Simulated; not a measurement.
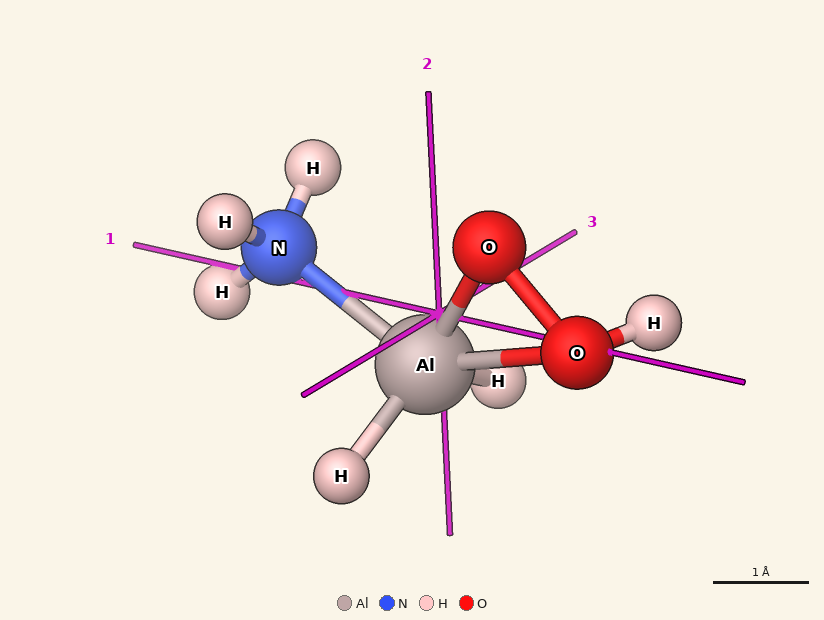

The three principal axes of inertia are drawn and numbered. Depth is shown by fading: the farther an atom, the more it takes the colour of the background. Computed geometry: PBE0-D4/def2-TZVP optimisation. No frequency run is at hand to confirm it as a minimum. Masses are those of the most abundant isotopes; constants are for the rigid equilibrium geometry.

Q: Which line is the a axis (least moment of inertia), which b and which c?

A: a is line 1, b is line 2, c is line 3; the moments are 37.2, 148, 173 u Å².

Q: Classify the rotor and give the rotational constants (MHz).

A: An asymmetric top (C1): A = 13602, B = 3407, C = 2913 MHz. Ray's parameter κ is −0.91, close to the prolate limit.

Time and hardware: the PBE0-D4/def2-TZVP run behind this (10 atoms in its input) took 39 s of wall time on 4 threads (processor not recorded). The program was a development build.
